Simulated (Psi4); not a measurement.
# CH2O2 (formic acid): HF/cc-pVTZ-DK (sfX2C, sweep point 2)

Aim: the vertical ionisation energy of CH2O2 (formic acid) at HF/cc-pVTZ-DK (sfX2C, sweep point 2), from 2 runs. Input form: a Python script.

The results are computed with Psi4 1.11.

## (1) The structure to begin with

CH2O2: 5 atoms, total charge 0, spin state singlet. As SMILES, `O=CO`. The shape is that of a PBE0-D4/def2-TZVP optimisation. This is one conformer, not always the lowest.

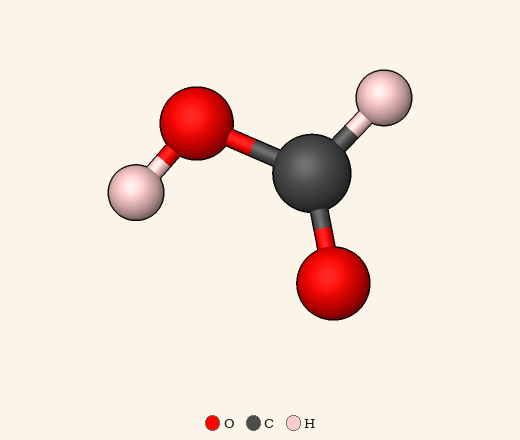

The structure, seen from a chosen angle (oxygen red, carbon dark grey, hydrogen pink).

## (2) The energy at HF/cc-pVTZ-DK (sfX2C, sweep point 2)

Input file job.py:

```python
import psi4

psi4.set_memory('1600 MB')
psi4.set_num_threads(1)
psi4.set_output_file('psi4.out', False)

geom = psi4.geometry("""
0 1
O     -0.387130    -0.425720     1.205310
C     -0.230880    -0.347230     0.024010
O      0.456980     0.613310    -0.598030
H     -0.631770    -1.055030    -0.715060
H      0.792790     1.214660     0.083770
symmetry c1
""")

psi4.set_options({
    'puream': True,
    'scf_type': 'pk',
    'relativistic': 'x2c',
})

e, wfn = psi4.energy('hf/cc-pVTZ-DK', return_wfn=True)
print(f'total energy {e:.8f} hartree = {e * 27.211386:.5f} eV')
for k, v in sorted(psi4.core.scalar_variables().items()):
    print(f'{k:45s} {v:18.10f}')
```

Command:

```console
python job.py
```

psi4.out (excerpt; [...] marks lines left out):

```text
[...]
  Running in c1 symmetry.
[...]
  Nuclear repulsion =   70.552438770078652
[...]
  Multiplicity = 1
[...]
  Nalpha       = 12
  Nbeta        = 12
[...]
    Number of basis functions: 118
[...]
    WARNING: The X2C and Dirac Hamiltonians have substatially different eigenvalues!
             This is probably caused by the recontraction of the basis set.
[...]
   @RHF iter   1:  -188.85814474285408   -6.72074e-01   4.36141e-03 ADIIS/DIIS
[...]
   @RHF iter   9:  -188.95987632921734   -6.43292e-08   5.49532e-07 DIIS
[...]
    Orbital Energies [Eh]
    ---------------------
    Doubly Occupied:
       1A    -20.639439     2A    -20.576417     3A    -11.395678
       4A     -1.480720     5A     -1.379610     6A     -0.895030
       7A     -0.724988     8A     -0.711803     9A     -0.638881
      10A     -0.602329    11A     -0.495349    12A     -0.471197
[...]
  @RHF Final Energy:  -188.95987632921734
   => Energetics <=
    Nuclear Repulsion Energy =             70.5524387700786519
    One-Electron Energy =                -399.0017806335118280
    Two-Electron Energy =                 139.4894655342158387
    Total Energy =                       -188.9598763292173373
[...]
 Multipole Moments:
 ------------------------------------------------------------------------------------
     Multipole            Electronic (a.u.)      Nuclear  (a.u.)        Total (a.u.)
 ------------------------------------------------------------------------------------
 L = 1.  Multiply by 2.5417464519 to convert [e a0] to [Debye]
 Dipole X            :         -0.0043687            0.2123651            0.2079964
 Dipole Y            :          0.0445645            0.1917342            0.2362987
 Dipole Z            :          0.3811116           -0.9725326           -0.5914210
 Magnitude           :                                                    0.6699838
[...]
```

On the terminal:

```text
total energy -188.95987633 hartree = -5141.86013 eV
CURRENT ENERGY                                   -188.9598763292
CURRENT REFERENCE ENERGY                         -188.9598763292
DD SOLVATION ENERGY                                 0.0000000000
HF KINETIC ENERGY                                 188.9504362317
HF POTENTIAL ENERGY                              -377.9103125609
HF TOTAL ENERGY                                  -188.9598763292
HF VIRIAL RATIO                                     2.0000499607
NUCLEAR REPULSION ENERGY                           70.5524387701
ONE-ELECTRON ENERGY                              -399.0017806335
PCM POLARIZATION ENERGY                             0.0000000000
PE ENERGY                                           0.0000000000
SCF ITERATION ENERGY                             -188.9598763292
SCF ITERATIONS                                      9.0000000000
SCF TOTAL ENERGY                                 -188.9598763292
TWO-ELECTRON ENERGY                               139.4894655342
```

It took 6.9 s on 1 thread of Intel Xeon at 2.70GHz, shared host; peak memory 0.58 GiB.

## (3) The doublet cation at the same level

Input file run.py:

```python
import psi4

psi4.set_memory('1600 MB')
psi4.set_num_threads(1)
psi4.set_output_file('run.log', False)

geom = psi4.geometry("""
1 2
O     -0.387130    -0.425720     1.205310
C     -0.230880    -0.347230     0.024010
O      0.456980     0.613310    -0.598030
H     -0.631770    -1.055030    -0.715060
H      0.792790     1.214660     0.083770
units angstrom
symmetry c1
""")

psi4.set_options(dict(basis='cc-pVTZ-DK', reference='uhf', puream=True, scf_type='pk', maxiter=100, relativistic='x2c'))

e = psi4.energy("hf", molecule=geom)
print(f'hf energy: {e:.10f} Eh')
```

Command:

```console
python run.py
```

run.log (excerpt; [...] marks lines left out):

```text
[...]
  Running in c1 symmetry.
[...]
  Nuclear repulsion =   70.552438770078652
[...]
  Multiplicity = 2
[...]
  Nalpha       = 12
  Nbeta        = 11
[...]
    Number of basis functions: 118
[...]
    WARNING: The X2C and Dirac Hamiltonians have substatially different eigenvalues!
             This is probably caused by the recontraction of the basis set.
[...]
   @UHF iter   1:  -188.44200843445984   -2.55937e-01   3.84401e-03 DIIS/ADIIS
[...]
   @UHF iter  12:  -188.59414779228686   -1.60221e-07   8.73807e-07 DIIS
[...]
   @S^2 Observed:                7.663151675E-01
[...]
    Orbital Energies [Eh]
    ---------------------
    Alpha Occupied:
       1A    -21.054144     2A    -20.950050     3A    -11.734244
       4A     -1.899073     5A     -1.735537     6A     -1.218824
       7A     -1.126160     8A     -1.100138     9A     -1.010658
      10A     -0.917971    11A     -0.913713    12A     -0.850691
    Alpha Virtual:
      13A     -0.152571    14A     -0.066176    15A     -0.043896
      16A      0.035908    17A      0.093806    18A      0.168194
      19A      0.219453    20A      0.281190    21A      0.306589
      22A      0.323704    23A      0.401462    24A      0.436828
      25A      0.455965    26A      0.470760    27A      0.508419
[...]
  @UHF Final Energy:  -188.59414779228686
   => Energetics <=
    Nuclear Repulsion Energy =             70.5524387700786519
    One-Electron Energy =                -390.6419576268435776
    Two-Electron Energy =                 131.4953710644780642
    Total Energy =                       -188.5941477922868614
  UHF NO Occupations:
  HONO-2 :   10  A 1.9975364
  HONO-1 :   11  A 1.9968216
[...]
 Multipole Moments:
 ------------------------------------------------------------------------------------
     Multipole            Electronic (a.u.)      Nuclear  (a.u.)        Total (a.u.)
 ------------------------------------------------------------------------------------
 L = 1.  Multiply by 2.5417464519 to convert [e a0] to [Debye]
 Dipole X            :         -0.3415763            0.2123651           -0.1292112
 Dipole Y            :         -0.3927380            0.1917342           -0.2010039
 Dipole Z            :          0.9360337           -0.9725326           -0.0364989
 Magnitude           :                                                    0.2417235
[...]
```

On the terminal:

```text
hf energy: -188.5941477923 Eh
```

It took 9 s on 1 thread of Intel Xeon at 2.70GHz, shared host; peak memory 0.58 GiB.

## (4) What came out

Level: HF/cc-pVTZ-DK (sfX2C, sweep point 2).

| quantity | value |
| --- | --- |
| singlet CH2O2: total energy | -188.95988 Eh |
| singlet CH2O2: dipole moment | 1.70 D |
| singlet CH2O2: HOMO energy | -12.82 eV |
| singlet CH2O2: LUMO energy | 4.01 eV |
| singlet CH2O2: HOMO–LUMO gap | 16.83 eV |
| doublet cation: total energy | -188.59415 Eh |
| doublet cation: HOMO energy (highest over α and β) | -22.65 eV |
| doublet cation: LUMO energy (lowest over α and β) | -7.54 eV |
| doublet cation: ⟨S²⟩ | 0.766 |
| vertical ionisation energy (to the doublet cation) | 9.952 eV |

In words: Removing an electron at fixed nuclei costs 9.95 eV (229 kcal/mol). −ε(HOMO) before ionisation, 12.82 eV, is 2.87 eV above this ionisation energy.
